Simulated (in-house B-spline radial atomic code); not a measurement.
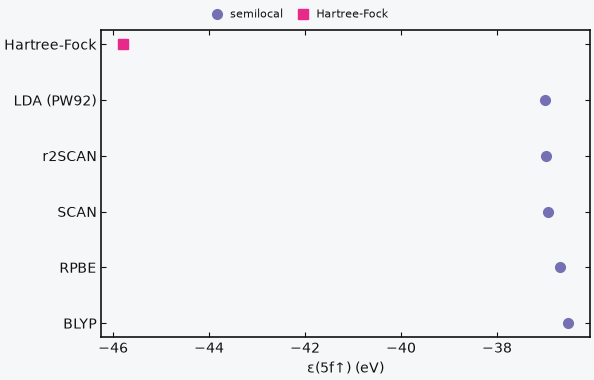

The nobelium ion No³⁺ in the configuration [Rn] 5f13 (high spin). All runs are scalar-relativistic, spin-polarised and spherical, computed with an in-house B-spline radial code (spin-free X2C). Hartree-Fock is the average over the configuration. The plot shows the eigenvalue (eV) of the 5f up orbital by 6 methods.

Q: Rank the methods.

A: The deepest is Hartree-Fock (−45.8) and the shallowest BLYP (−36.5), a spread of 9.26 eV. In order (eV): Hartree-Fock (−45.8), LDA (PW92) (−37.0), r2SCAN (−37.0), SCAN (−36.9), RPBE (−36.7), BLYP (−36.5). On the whole, exact exchange removes self-interaction and deepens occupied levels.

Time and hardware: 6 timed runs behind this took 0.19 to 0.43 s of wall time each (median 0.27 s), on one thread (processor not recorded).
